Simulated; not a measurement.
# CH8B2O2Si: molecular dynamics

Purpose: to follow the molecule's vibrations and see whether its bonds hold. The start is relaxed first. Runs: 40 steps of 4 fs under a Nosé-Hoover thermostat at 500 K; 57 steps of 0.5 fs under a Langevin thermostat at 300 K. SMILES of the start: BC[SiH2]OBO.

Program: an electronic-structure code. Level of theory: RKS PBE0/STO-3G. These are calculated values, not measurements.

### 1 The system as given

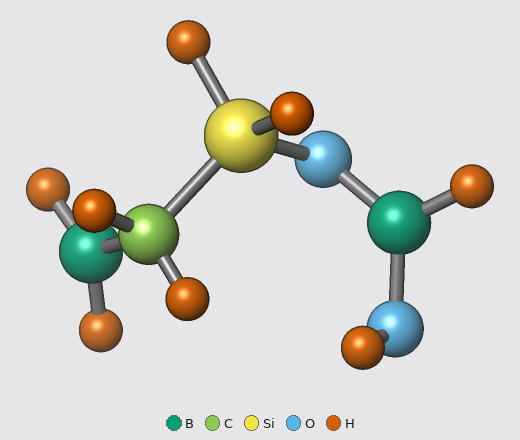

The starting structure, seen from a free direction (boron teal, carbon green, silicon yellow, oxygen blue, hydrogen orange).

Coordinates:

```xyz
14

B    -0.9628   -1.9701    0.3536
C     0.2870   -1.2918   -0.3055
Si    0.8800    0.1158    0.7513
O    -0.2515    1.3022    0.9874
B    -0.2537    2.1837   -0.1790
O    -1.1210    1.9875   -1.3195
H    -0.9357   -2.4146    1.4192
H    -1.9933   -1.9002   -0.2595
H     0.0573   -0.8887   -1.2756
H     1.0810   -2.0642   -0.3615
H     1.2792   -0.4304    2.0990
H     2.1399    0.7117    0.1778
H     0.3785    3.1811   -0.1310
H    -0.5978    1.4487   -1.9279
```

### 2 Preparing the start

The input, input.yaml:

```yaml
crystal:
  periodic: [false, false, false]
  atoms:
    - { symbol: B, position_ang: [-0.9628, -1.9701, 0.3536] }
    - { symbol: C, position_ang: [0.287, -1.2918, -0.3055] }
    - { symbol: Si, position_ang: [0.88, 0.1158, 0.7513] }
    - { symbol: O, position_ang: [-0.2515, 1.3022, 0.9874] }
    - { symbol: B, position_ang: [-0.2537, 2.1837, -0.179] }
    - { symbol: O, position_ang: [-1.121, 1.9875, -1.3195] }
    - { symbol: H, position_ang: [-0.9357, -2.4146, 1.4192] }
    - { symbol: H, position_ang: [-1.9933, -1.9002, -0.2595] }
    - { symbol: H, position_ang: [0.0573, -0.8887, -1.2756] }
    - { symbol: H, position_ang: [1.081, -2.0642, -0.3615] }
    - { symbol: H, position_ang: [1.2792, -0.4304, 2.099] }
    - { symbol: H, position_ang: [2.1399, 0.7117, 0.1778] }
    - { symbol: H, position_ang: [0.3785, 3.1811, -0.131] }
    - { symbol: H, position_ang: [-0.5978, 1.4487, -1.9279] }
basis:
  gaussian: { orbitals: STO-3G }
hamiltonian:
  xc: pbe0
relax:
  f_tol: 0.02
  max_steps: 40
```

Command:

```
> dft run input.yaml --threads 1 --pin off --max-ram 2048MiB --backend cpu --events-out ev --progress --plain --runs-dir out
```

What it wrote, shortened:

```text
Warning: RAYON_NUM_THREADS=1 ignored (pool sized by the plan → 1); use --threads N
[...]
Functional definition: PBE0
[...]
613 factors; integrals over basis functions are off by at most 2.6e-5 eV
[...]
mean field -14304.79183740 eV, -525.6914038884 hartree, gradient 2.2e-5 eV, S^2 0.000000; 0 other end points of the search recorded, 0 dependent functions left out
[...]
reference -14304.79185635 eV, -525.6914045847 hartree; 27, 27 occupied and 15, 15 virtual orbitals, 613 factors
relax step   1: F+E_penalty+E_count = -14304.79183740 eV  Δ(F+E_penalty+E_count) = +0.000e0 eV  max|allowed force component| = 3.606e0 eV/Å  Δτ_max = 0.0000 Å  (24 SCF iters, accepted)
[...]
relax step   5: F+E_penalty+E_count = -14306.24747233 eV  Δ(F+E_penalty+E_count) = -3.724e-1 eV  max|allowed force component| = 2.026e0 eV/Å  Δτ_max = 0.1997 Å  (26 SCF iters, accepted)
[...]
relax step   9: F+E_penalty+E_count = -14306.60916904 eV  Δ(F+E_penalty+E_count) = -2.114e-2 eV  max|allowed force component| = 8.218e-1 eV/Å  Δτ_max = 0.1956 Å  (26 SCF iters, accepted)
[...]
relax step  13: F+E_penalty+E_count = -14306.65871348 eV  Δ(F+E_penalty+E_count) = +9.027e-3 eV  max|allowed force component| = 4.699e-1 eV/Å  Δτ_max = 0.1445 Å  (25 SCF iters, rejected (line search))
[...]
relax step  17: F+E_penalty+E_count = -14306.69017170 eV  Δ(F+E_penalty+E_count) = -2.244e-3 eV  max|allowed force component| = 3.772e-1 eV/Å  Δτ_max = 0.1954 Å  (26 SCF iters, accepted)
relax step  18: F+E_penalty+E_count = -14306.69359424 eV  Δ(F+E_penalty+E_count) = -3.423e-3 eV  max|allowed force component| = 1.784e-1 eV/Å  Δτ_max = 0.0189 Å  (27 SCF iters, accepted)
relax step  19: F+E_penalty+E_count = -14306.69664745 eV  Δ(F+E_penalty+E_count) = -3.053e-3 eV  max|allowed force component| = 6.901e-2 eV/Å  Δτ_max = 0.0903 Å  (25 SCF iters, accepted)
```

### 3 The output, continued: start relaxed

Output, continued, shortened:

```text
relax step  20: F+E_penalty+E_count = -14306.69467480 eV  Δ(F+E_penalty+E_count) = +1.973e-3 eV  max|allowed force component| = 2.681e-1 eV/Å  Δτ_max = 0.1952 Å  (25 SCF iters, rejected (line search))
[...]
relax step  23: F+E_penalty+E_count = -14306.70177121 eV  Δ(F+E_penalty+E_count) = -2.693e-3 eV  max|allowed force component| = 1.629e-1 eV/Å  Δτ_max = 0.0756 Å  (26 SCF iters, accepted)
[...]
relax step  26: F+E_penalty+E_count = -14306.70552305 eV  Δ(F+E_penalty+E_count) = -1.594e-3 eV  max|allowed force component| = 1.346e-1 eV/Å  Δτ_max = 0.1555 Å  (25 SCF iters, accepted)
[...]
relax step  29: F+E_penalty+E_count = -14306.70673299 eV  Δ(F+E_penalty+E_count) = -4.203e-4 eV  max|allowed force component| = 2.920e-2 eV/Å  Δτ_max = 0.0151 Å  (27 SCF iters, accepted)
[...]
Atom 4 at    -0.463531     2.252769    -0.207375 Å, force    -0.001661     0.012873     0.011798 eV/Å
Atom 5 at     0.032347     2.338700    -1.485589 Å, force     0.005224    -0.003303    -0.006992 eV/Å
Atom 6 at    -0.888618    -2.664734     1.433503 Å, force     0.000697     0.005032     0.001128 eV/Å
Atom 7 at    -2.148283    -1.479305     0.390941 Å, force     0.000934     0.003757     0.003691 eV/Å
Atom 8 at    -0.187423    -1.097971    -1.314928 Å, force     0.000969     0.002395     0.000521 eV/Å
Atom 9 at     0.902183    -2.184961    -0.410870 Å, force     0.000646     0.001515     0.000294 eV/Å
Atom 10 at     1.353059    -0.324012     1.887440 Å, force    -0.000294    -0.000032     0.001566 eV/Å
Atom 11 at     2.095410     0.422406    -0.226678 Å, force     0.001669     0.001026    -0.000683 eV/Å
Atom 12 at    -1.239843     3.086697     0.079516 Å, force    -0.003865    -0.004311     0.000193 eV/Å
Atom 13 at     0.706581     1.597968    -1.643494 Å, force    -0.000972    -0.000693     0.000122 eV/Å
Dipole moment:     0.529346    -0.396290    -0.117943 e Å
```

Wall time 2.1 min (1 thread of Arm Neoverse V1, shared host); peak memory 0.15 GiB.

Step by step, one in 2:

| step | energy from step 1 (eV) | largest force component (eV/Å) |
| --- | --- | --- |
| 1 | 0.0000 | 3.6059 |
| 3 | -0.7900 | 1.8126 |
| 5 | -1.4556 | 2.0259 |
| 7 | -1.7356 | 0.3560 |
| 9 | -1.8173 | 0.8218 |
| 11 | -1.8655 | 0.3244 |
| 13x | -1.8669 | 0.4699 |
| 15 | -1.8886 | 0.1418 |
| 17 | -1.8983 | 0.3772 |
| 19 | -1.9048 | 0.0690 |
| 21 | -1.9070 | 0.0868 |
| 23 | -1.9099 | 0.1629 |
| 25 | -1.9121 | 0.0315 |
| 27 | -1.9144 | 0.0416 |
| 29 | -1.9149 | 0.0292 |
| 31 | -1.9150 | 0.0129 |

Step 1 is the start. 3 steps were tried and not accepted (13, 20, 30; marked x where the table lists them).

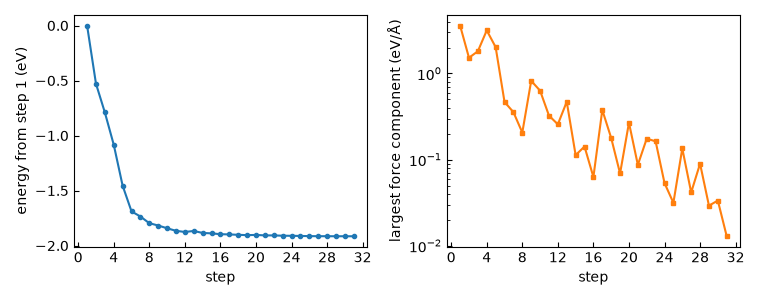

How energy and force went from step to step.

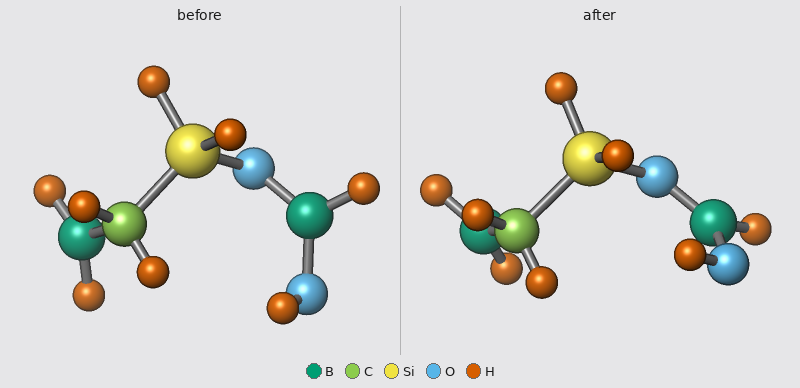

Before and after, at one scale.

After: Bond lengths: B1–C2 1.540 Å, C2–Si3 1.891 Å, Si3–O4 1.701 Å, O4–B5 1.355 Å, B5–O6 1.374 Å, B1–H7 1.174 Å, B1–H8 1.174 Å, C2–H9 1.096 Å, C2–H10 1.097 Å, Si3–H11 1.444 Å, Si3–H12 1.451 Å, B5–H13 1.175 Å, O6–H14 1.014 Å. Angles (14 of 20 angles, heavy atoms first): B1–C2–Si3 108.3°, C2–Si3–O4 111.1°, Si3–O4–B5 126.3°, O4–B5–O6 127.3°, B1–C2–H9 113.6°, B1–C2–H10 112.9°, Si3–C2–H9 107.6°, Si3–C2–H10 105.0°, C2–B1–H7 120.3°, C2–B1–H8 120.9°, C2–Si3–H11 111.0°, C2–Si3–H12 108.0°, O4–Si3–H11 106.0°, O4–Si3–H12 111.4°.

### 4 Run 1

40 steps of 4 fs under a Nosé-Hoover thermostat at 500 K, from the relaxed start.

The input, input.yaml:

```yaml
crystal:
  periodic: [false, false, false]
  atoms:
    - { symbol: B, position_ang: [-1.068169, -1.908088, 0.554233] }
    - { symbol: C, position_ang: [0.111028, -1.431446, -0.31489] }
    - { symbol: Si, position_ang: [0.934663, 0.033512, 0.552958] }
    - { symbol: O, position_ang: [-0.152305, 1.329164, 0.734034] }
    - { symbol: B, position_ang: [-0.463531, 2.252769, -0.207375] }
    - { symbol: O, position_ang: [0.032347, 2.3387, -1.485589] }
    - { symbol: H, position_ang: [-0.888618, -2.664734, 1.433503] }
    - { symbol: H, position_ang: [-2.148283, -1.479305, 0.390941] }
    - { symbol: H, position_ang: [-0.187423, -1.097971, -1.314928] }
    - { symbol: H, position_ang: [0.902183, -2.184961, -0.41087] }
    - { symbol: H, position_ang: [1.353059, -0.324012, 1.88744] }
    - { symbol: H, position_ang: [2.09541, 0.422406, -0.226678] }
    - { symbol: H, position_ang: [-1.239843, 3.086697, 0.079516] }
    - { symbol: H, position_ang: [0.706581, 1.597968, -1.643494] }
basis:
  gaussian: { orbitals: STO-3G }
hamiltonian:
  xc: pbe0
md:
  timestep: 4.0
  n_steps: 40
  ensemble: nvt_nose_hoover
  temperature: 500.0
  initial_velocities: maxwell_boltzmann
  seed: 665514
  nose_hoover: { tau: 100.0, chain_length: 3 }
```

Command:

```
> dft run input.yaml --threads 1 --pin off --max-ram 2048MiB --backend cpu --events-out ev --progress --plain --runs-dir out
```

What it wrote, shortened:

```text
Warning: RAYON_NUM_THREADS=1 ignored (pool sized by the plan → 1); use --threads N
[...]
Functional definition: PBE0
[...]
614 factors; integrals over basis functions are off by at most 1.9e-5 eV
[...]
mean field -14306.70690183 eV, -525.7617812079 hartree, gradient 1.8e-5 eV, S^2 0.000000; 0 other end points of the search recorded, 0 dependent functions left out
[...]
reference -14306.70692083 eV, -525.7617819061 hartree; 27, 27 occupied and 15, 15 virtual orbitals, 614 factors
md step     0: t =     0.00 fs  T =   500.0 K  F+E_penalty+E_count = -14306.70690183 eV  E_kin = 0.775560 eV  conserved = -14305.93134183 eV  (23 SCF iters)
[...]
md step    10: t =    40.00 fs  T = 15653.2 K  F+E_penalty+E_count = -14255.11278072 eV  E_kin = 24.279959 eV  conserved = -8125.90860434 eV  (606 SCF iters)
[...]
Atom 4 at    -0.958856     1.339111    -1.070796 Å, force     1.250439     8.775317    -2.135843 eV/Å
Atom 5 at    -1.123993     3.037364    -1.864950 Å, force     0.495740    -8.630115     3.903459 eV/Å
Atom 6 at    -6.292422   -18.721110    17.356536 Å, force    -0.000723     0.008327     0.007219 eV/Å
Atom 7 at    -5.602144    -0.661155     0.083840 Å, force     0.042011     0.002430     0.006794 eV/Å
Atom 8 at    -5.176694     3.463948   -59.233463 Å, force     0.000000     0.000012     0.000322 eV/Å
Atom 9 at     8.522430    -8.007878    -1.159130 Å, force     0.001438     0.001125     0.001170 eV/Å
Atom 10 at    -7.146870    -9.532190    25.551185 Å, force     0.000795    -0.008051    -0.007442 eV/Å
Atom 11 at     2.350775     0.067695     1.050353 Å, force     0.026455     0.572673    -0.812698 eV/Å
Atom 12 at    -8.639524    10.619145    18.068139 Å, force     0.000261    -0.000506    -0.000694 eV/Å
Atom 13 at    27.479950   -13.481342     1.601300 Å, force    -0.003892     0.001179    -0.000557 eV/Å
Dipole moment:     0.536108     0.754017     0.594396 e Å
```

Wall time 13 min (1 thread of Arm Neoverse V1, shared host); peak memory 0.13 GiB.

### 5 Frames and traces

The trajectory, every 2 steps (energies from step 0):

| time (fs) | T (K) | potential energy change (meV/atom) | conserved energy change (meV/atom) |
| --- | --- | --- | --- |
| 0.0 | 500 | 0.0 | 0.00 |
| 8.0 | 55911 | 969.4 | 7400.20 |
| 16.0 | 118909 | 1880.6 | 32375.68 |
| 24.0 | 588051 | 6636.8 | 168905.86 |
| 32.0 | 137722 | 3736.7 | 441440.91 |
| 40.0 | 15653 | 3685.3 | 441430.20 |
| 48.0 | 3876 | 3593.5 | 441391.54 |
| 56.0 | 1466 | 3622.6 | 441457.92 |
| 64.0 | 3062 | 3877.6 | 442077.24 |
| 72.0 | 5272 | 3694.0 | 442817.90 |
| 80.0 | 20235 | 4484.0 | 446108.95 |
| 88.0 | 37839 | 4631.0 | 456830.82 |
| 96.0 | 84231 | 4879.7 | 473103.52 |
| 104.0 | 14362 | 4648.4 | 473105.27 |
| 112.0 | 4275 | 4459.6 | 473051.15 |
| 120.0 | 1863 | 4390.7 | 473086.57 |
| 128.0 | 1180 | 4435.1 | 473230.07 |
| 136.0 | 1842 | 4468.3 | 473491.71 |
| 144.0 | 995 | 4620.3 | 473683.13 |
| 152.0 | 1042 | 4746.5 | 474004.61 |
| 160.0 | 1814 | 4587.3 | 474004.00 |

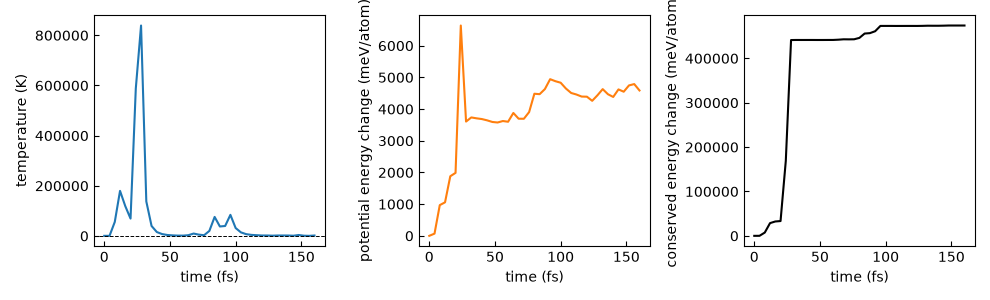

Traces against time; each panel has its own scale. The dashed line is the set temperature.

Bonds that form or break, judged by distance (formed within 1.15 times the sum of covalent radii and held on average over 12 fs, broken when stretched by half; pairs already stretched at the start don't count as bonds):

| time (fs) | bond | event |
| --- | --- | --- |
| 12.0 | O6–H14 | breaks |
| 16.0 | C2–H10 | breaks |
| 20.0 | B1–H8 | breaks |
| 28.0 | B1–Si3 | forms |
| 28.0 | B1–C2 | breaks |
| 28.0 | B1–H7 | breaks |
| 28.0 | C2–H9 | breaks |
| 32.0 | C2–Si3 | breaks |
| 32.0 | B5–H13 | breaks |
| 48.0 | B5–H13 | forms |
| 64.0 | B5–H13 | breaks |
| 68.0 | Si3–H11 | breaks |
| 108.0 | O4–B5 | breaks |
| 116.0 | B1–B5 | forms |

On run 1: The run blows up, reaching 839130 K, so it describes no real motion.

### 6 Run 2

57 steps of 0.5 fs under a Langevin thermostat at 300 K, from the relaxed start.

input.yaml, as its differences from that of step 4:

```diff
@@ -22,8 +22,8 @@
 md:
-  timestep: 4.0
-  n_steps: 40
-  ensemble: nvt_nose_hoover
-  temperature: 500.0
+  timestep: 0.5
+  n_steps: 57
+  ensemble: nvt_langevin
+  temperature: 300.0
   initial_velocities: maxwell_boltzmann
-  seed: 665514
-  nose_hoover: { tau: 100.0, chain_length: 3 }
+  seed: 335952
+  friction: 0.02
```

Command:

```
> dft run input.yaml --threads 1 --pin off --max-ram 2048MiB --backend cpu --events-out ev --progress --plain --runs-dir out
```

What it wrote, shortened:

```text
Warning: RAYON_NUM_THREADS=1 ignored (pool sized by the plan → 1); use --threads N
[...]
Functional definition: PBE0
[...]
614 factors; integrals over basis functions are off by at most 1.9e-5 eV
[...]
mean field -14306.70690183 eV, -525.7617812079 hartree, gradient 1.8e-5 eV, S^2 0.000000; 0 other end points of the search recorded, 0 dependent functions left out
[...]
reference -14306.70692083 eV, -525.7617819061 hartree; 27, 27 occupied and 15, 15 virtual orbitals, 614 factors
md step     0: t =     0.00 fs  T =   278.6 K  F+E_penalty+E_count = -14306.70690183 eV  E_kin = 0.504114 eV  (23 SCF iters)
[...]
md step    14: t =     7.00 fs  T =   117.9 K  F+E_penalty+E_count = -14306.40518397 eV  E_kin = 0.213418 eV  (21 SCF iters)
[...]
md step    28: t =    14.00 fs  T =   203.1 K  F+E_penalty+E_count = -14306.50012209 eV  E_kin = 0.367577 eV  (27 SCF iters)
[...]
Atom 4 at    -0.520347     2.226872    -0.150665 Å, force     2.171504    -1.747935     0.522501 eV/Å
Atom 5 at     0.066790     2.385683    -1.382676 Å, force    -1.893447     1.545687     0.412063 eV/Å
Atom 6 at    -0.662769    -2.757764     1.503212 Å, force     0.211452     0.356959    -0.699928 eV/Å
Atom 7 at    -1.992349    -1.582210     0.632038 Å, force    -0.169523     0.211815    -0.235721 eV/Å
Atom 8 at    -0.285452    -1.118579    -1.316354 Å, force     0.165966    -0.114957     0.165797 eV/Å
Atom 9 at     0.883671    -2.247015    -0.578732 Å, force     1.051957    -0.295611    -0.182430 eV/Å
Atom 10 at     1.577484    -0.448947     1.759735 Å, force    -0.466350     0.478386    -0.479251 eV/Å
Atom 11 at     2.027637     0.469370    -0.429045 Å, force    -0.786389    -0.249038     0.826423 eV/Å
Atom 12 at    -1.311653     3.019725     0.162731 Å, force    -0.371543     0.156676    -0.080163 eV/Å
Atom 13 at     0.819515     1.825987    -1.688456 Å, force     0.746051    -1.138072     0.422984 eV/Å
Dipole moment:     0.514819    -0.244799    -0.217602 e Å
```

Wall time 3.2 min (1 thread of Arm Neoverse V1, shared host); peak memory 0.11 GiB.

### 7 Frames and traces

One step in 3; energies are changes from step 0:

| time (fs) | T (K) | potential energy change (meV/atom) |
| --- | --- | --- |
| 0.0 | 279 | 0.0 |
| 1.5 | 255 | 5.5 |
| 3.0 | 172 | 14.3 |
| 4.5 | 134 | 20.0 |
| 6.0 | 125 | 22.1 |
| 7.5 | 121 | 20.7 |
| 9.0 | 171 | 15.9 |
| 10.5 | 206 | 11.7 |
| 12.0 | 212 | 11.8 |
| 13.5 | 212 | 13.7 |
| 15.0 | 191 | 17.5 |
| 16.5 | 189 | 18.8 |
| 18.0 | 210 | 14.3 |
| 19.5 | 225 | 13.3 |
| 21.0 | 235 | 14.2 |
| 22.5 | 231 | 13.6 |
| 24.0 | 211 | 18.8 |
| 25.5 | 197 | 25.3 |
| 27.0 | 179 | 26.2 |
| 28.5 | 171 | 26.1 |

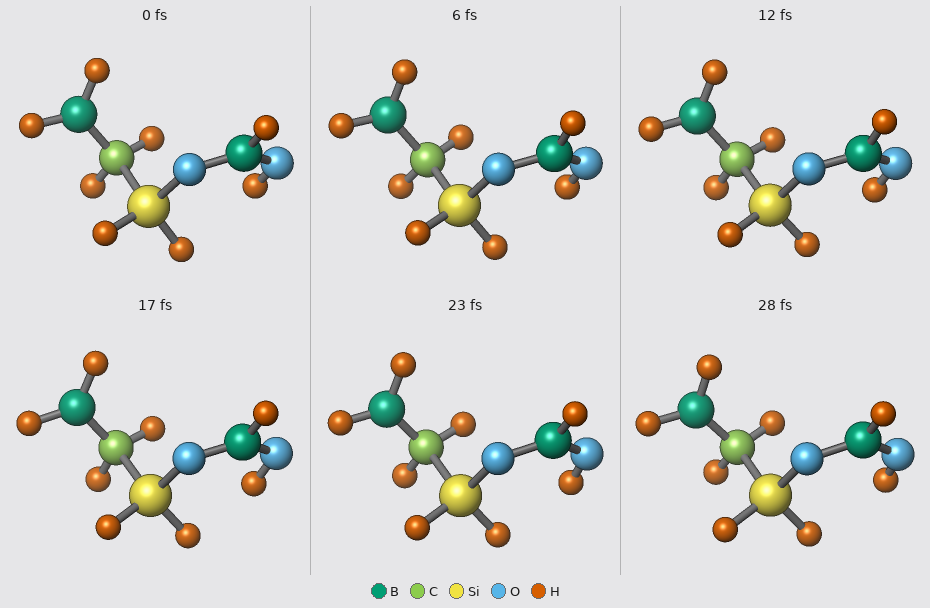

Six frames of the run, seen from a chosen angle. Sticks join atoms within a bonding distance in each frame.

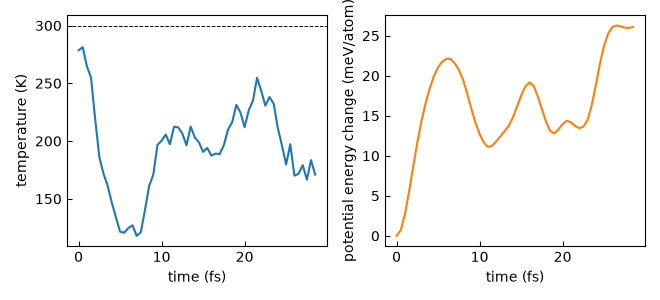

Time series of the run, each on its own scale. The dashed line is the set temperature.

(Continued in part 2 of 2.)
